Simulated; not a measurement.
## Run report: NaSnF3, single-point calculation

System: NaSnF3 (Pm-3m, 5 atoms in the cell).
Method: DFT, PBE, plane waves, PAW, no spin polarisation.

The structure was built on a prototype by a generator; it need not be a known phase. The geometry comes from this level: r2SCAN. It belongs to a series of runs on one base structure; here: kpoints.mp_grid.grid = [5, 5, 5].

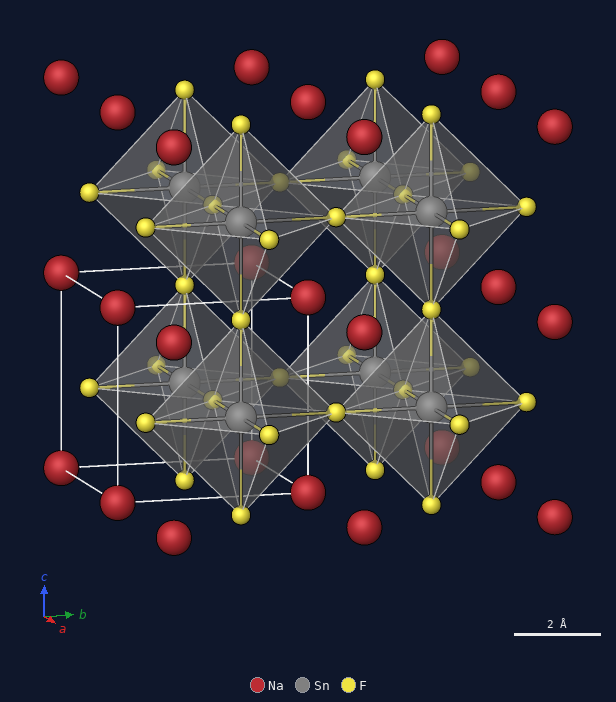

**Figure 1.** The structure (polyhedral view of the cell of the calculation, repeated 2 × 2 × 2, seen slightly off an axis; polyhedra are completed across the faces of the cell). An atom can appear more than once, as a periodic image.

**Input**
```yaml
crystal:
  lattice:
    - [4.6327168354, 0.0, 0.0]
    - [0.0, 4.6327168354, 0.0]
    - [0.0, 0.0, 4.6327168354]
  atoms:
    - { symbol: Na, position: [0.0, 0.0, 0.0] }
    - { symbol: Sn, position: [0.5, 0.5, 0.5] }
    - { symbol: F, position: [0.5, 0.5, 0.0] }
    - { symbol: F, position: [0.5, 0.0, 0.5] }
    - { symbol: F, position: [0.0, 0.5, 0.5] }
kpoints:
  mp_grid: { grid: [5, 5, 5] }
hamiltonian:
  xc: pbe
scf:
  occupations: { method: fixed }
  n_extra_bands: 5
output:
  forces: true
  stress: true
  eigenvalues: true
```

Run as:
```bash
dft run input.yaml --threads 4 --pin off --max-ram 4608MiB --backend cpu --events-out ev --progress --plain --runs-dir out
```

**The program's output**
```
scf.n_extra_bands = 5 over 22 filled bands (N_el = 44.0): the run solves 27 bands
Engine: dft, aarch64-unknown-linux-gnu
Pseudopotentials: kind: paw
Pseudopotential: Na, paw, valence charge 9, recommended cutoff 420 eV (normal), Na.paw
Pseudopotential: Sn, paw, valence charge 14, recommended cutoff 420 eV (normal), Sn.paw
Pseudopotential: F, paw, valence charge 7, recommended cutoff 420 eV (normal), F.paw
Functional definition: PBE
  parameter kappa = 0.804
  parameter beta = 0.06672455060314922
  exchange = pbe_x(kappa = kappa, mu = beta*pi^2/3)
  correlation = pbe_c(beta = beta)
Crystal: 5 atoms, lattice volume = 99.428 Å³
Basis set: ecut = 420 eV, 1935 PW (Γ), exchange–correlation on 64×64×64 points (8 copies of the dense FFT grid, shifted against one another)
Bands: 27, of which v1, the nominal top of the filled ones, is band 22 counted from 1 (21 counted from 0)
Symmetry: 48 space group operations
Space group: Pm-3m (ITA 221), of the structure as read, at distance tolerance 4.6e-5 Å
k-points: 10 of 125
Non-local potential: Na, projectors of the file, l = 0: 3, l = 1: 2, l = 2: 1
Non-local potential: Sn, projectors of the file, l = 0: 2, l = 1: 2, l = 2: 2, l = 3: 2
Non-local potential: F, projectors of the file, l = 0: 2, l = 1: 2, l = 2: 1
PAW form: soft (Blöchl's): semilocal exchange-correlation on the pseudo side does not see the compensation charge
PAW one-centre angular grid: Na, 110 points (default); XC on 64 Gauss nodes
PAW one-centre angular grid: Sn, 590 points (default); XC on 64 Gauss nodes
PAW one-centre angular grid: F, 110 points (default); XC on 64 Gauss nodes
Initial density: superposition of atomic densities (neutral atoms: chi_scale 0, normalization atom), corrected by the library's trained network
Initial wavefunctions: pseudopotential atomic-orbital guess
Functional: x = pbe(κ = 0.804, μ = 0.2195149727645171), c = pbe(β = 0.06672455060314922)
SCF iter   1: F=—  HF=-9938.402252 eV  |F-HF|=—  |Δ(HF+E_count)|=         —  Δρ=1.46e-3  dr2=1.47e-3  ethr=1.77e-3  ⟨swp⟩=4.9  Hψ=1078  notcnv=0  defer=25
preconditioner: auto → Resta (q_TF=auto, 2.382 Å⁻¹)  ε∞=2.6  [insulator: Δε(μ)=1.587 eV  Ē_g=18.936 eV  n_scr=26 (ndim 8)  ℏωp=24.1 eV  f_vac=0.290  ε∞_Penn≈2.6]
SCF iter   2: F=—  HF=-9938.402115 eV  |F-HF|=—  |Δ(HF+E_count)|=   1.37e-4  Δρ=7.47e-4  dr2=3.01e-4  ethr=3.34e-6  ⟨swp⟩=2.0  Hψ=585  notcnv=0  defer=27
SCF iter   3: F=—  HF=-9938.402230 eV  |F-HF|=—  |Δ(HF+E_count)|=   1.15e-4  Δρ=3.19e-4  dr2=1.05e-4  ethr=6.85e-7  ⟨swp⟩=2.0  Hψ=372  notcnv=0  defer=27
SCF iter   4: F=—  HF=-9938.402263 eV  |F-HF|=—  |Δ(HF+E_count)|=   3.30e-5  Δρ=7.01e-5  dr2=5.81e-6  ethr=2.39e-7  ⟨swp⟩=2.0  Hψ=383  notcnv=0  defer=27
SCF iter   5: F=—  HF=-9938.402603 eV  |F-HF|=—  |Δ(HF+E_count)|=   3.39e-4  Δρ=1.96e-5  dr2=7.27e-7  ethr=1.32e-8  ⟨swp⟩=2.0  Hψ=480  notcnv=0  defer=10
SCF iter   6: F=-9938.402603 eV  HF=-9938.402603 eV  |F-HF|=2.58e-8  |Δ(HF+E_count)|=   5.02e-8  Δρ=5.98e-6  dr2=2.07e-8  ethr=2.27e-10  ⟨swp⟩=9.5  Hψ=1585  notcnv=0
SCF 1 converged in 6 iterations: F = -9938.402603 eV  dr2 = 2.07e-8
  greatest PAW one-centre occupation: 0.999 electrons in one spin orbital (limit 2), on the Na atom at site 0 (counted from 0), in its partial waves of l = 0
```

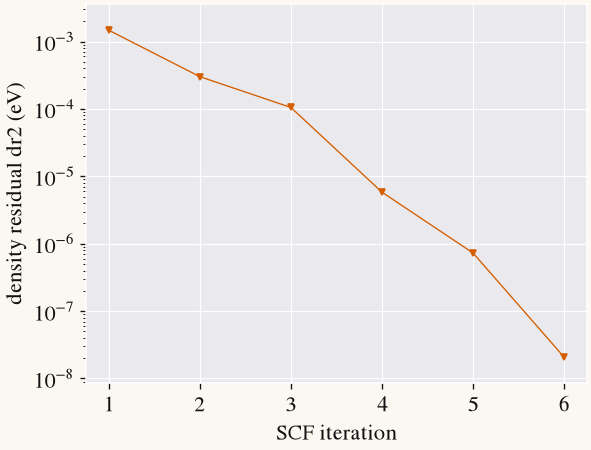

**Figure 2.** Convergence of the self-consistent field: density residual dr2 against the SCF iteration. The residual falls at every step.

```
SCF converged after 6 iterations
Free energy (F): -9938.402603 eV
Harris-Foulkes:  -9938.402603 eV  (|F-HF|=2.58e-8)
Internal energy: -9938.402603 eV  (E = F + TS)
E sigma→0 (E₀):  -9938.402603 eV
Fermi energy:    4.676380 eV
--- Per-component energies (eV) ---
  E_band       = -518.690877
  E_kinetic    = 924.616264
  E_local      = -4547.085211  (includes V_loc(G=0)·N_el)
  E_nonlocal   = 301.233486
  E_hartree    = 1920.849913
  E_xc         = -662.961540
  E_vxc        = -454.787871  (∫ρ·V_xc dr)
  E_paw        = -4995.322329  (= ΣΔE_a)
  E_vpaw       = -584.379175  (= ΣTr[D̂ρ^β])
  E_aug_tail   = 0.006192  (compensation charges beyond the density's cutoff)
  E_ewald      = -2879.739378
  E_smearing   = -0.000000  (= −TS)
  E_closure    = -0.000000  (closes the sum)
  Σ components = -9938.402603   (vs F -9938.402603, Δ=0.00e0)
--- Forces (eV/Å), atoms counted from 1 ---
  atom   1  Na    -0.00000000     0.00000000     0.00000000
  atom   2  Sn     0.00000000    -0.00000000     0.00000000
  atom   3  F      0.00000000    -0.00000000     0.00000000
  atom   4  F      0.00000000    -0.00000000     0.00000000
  atom   5  F      0.00000000    -0.00000000     0.00000000
  max |Σ_I F_I| component: 1.35e-28 eV/Å
--- Stress (GPa, compression-positive) ---
        1.563335       0.000000       0.000000
        0.000000       1.563335       0.000000
        0.000000       0.000000       1.563335
  P = ⅓ Tr σ = 1.5633 GPa (15.633 kbar)
--- Band table (eV; the first three rows and the last of 10) ---
  k-point 0: bands = ["-49.3094", "-21.2089", "-21.2089", "-21.2089", "-19.2189", "-19.1926", "-19.1926", "-16.7477", "-16.7477", "-16.7477", "-16.3628", "-16.3628", "-2.1309", "-2.1309", "-2.1309", "-0.2230", "-0.2230", "-0.2230", "-0.1788", "-0.1788", "-0.1788", "-0.1778", "6.2354", "10.1356", "10.1356", "10.1356", "11.6890"]
  k-point 1: bands = ["-49.3094", "-21.2098", "-21.2089", "-21.2089", "-19.2096", "-19.1922", "-19.1349", "-16.7489", "-16.7489", "-16.7477", "-16.4605", "-16.3628", "-2.4990", "-2.0866", "-2.0866", "-0.6582", "-0.2433", "-0.2433", "-0.2051", "-0.1933", "-0.1933", "1.0109", "6.4289", "9.2666", "10.1456", "10.1456", "11.9734"]
  k-point 2: bands = ["-49.3094", "-21.2112", "-21.2088", "-21.2088", "-19.2061", "-19.1915", "-19.0195", "-16.7509", "-16.7509", "-16.7476", "-16.6287", "-16.3627", "-2.9002", "-2.0101", "-2.0101", "-0.8009", "-0.2996", "-0.2996", "-0.2465", "-0.1973", "-0.1973", "2.3928", "6.3682", "8.9689", "10.1698", "10.1698", "10.6413"]
  k-point 9: bands = ["-49.3094", "-21.2100", "-21.2099", "-21.2099", "-19.0161", "-19.0160", "-19.0160", "-16.7541", "-16.7541", "-16.7541", "-16.7512", "-16.7512", "-4.6694", "-0.8700", "-0.8317", "-0.8317", "-0.6480", "-0.6480", "0.0861", "0.0861", "0.1145", "4.6764", "7.4646", "7.4646", "7.4875", "8.1983", "10.4030"]
```

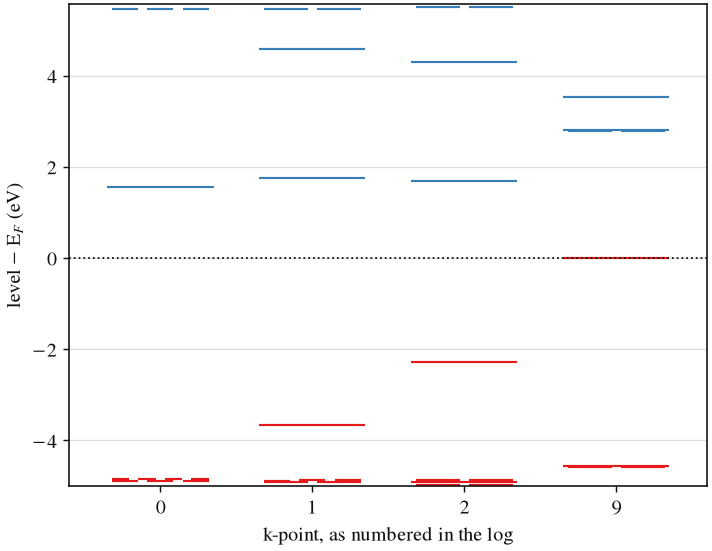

**Figure 3.** Kohn–Sham levels near the Fermi level (dotted) at the few k-points that the log prints; levels within 0.02 eV of each other stand side by side. Among these points the highest filled and lowest empty levels are 1.56 eV apart, which is the gap on the mesh.

**Summary**

- outcome: converged
- space group (tolerance 0.01 Å): Pm-3m (221)
- electrons treated: 44
- free energy: −9938.4026 eV
- Fermi energy: 4.676 eV
- gap on the k-point mesh: 1.56 eV
- pressure: 1.56 GPa
- largest force (length of the vector): under 0.001 eV/Å
- hardware: 4 threads of Arm Neoverse V1, 112 GiB of memory available, shared host
- wall time: 0.67 s (CPU time 2.1 s)
- peak memory: 0.35 GiB

**Remarks**

Settings chosen away from the usual ones: kpoints.mp_grid.grid = [5, 5, 5].
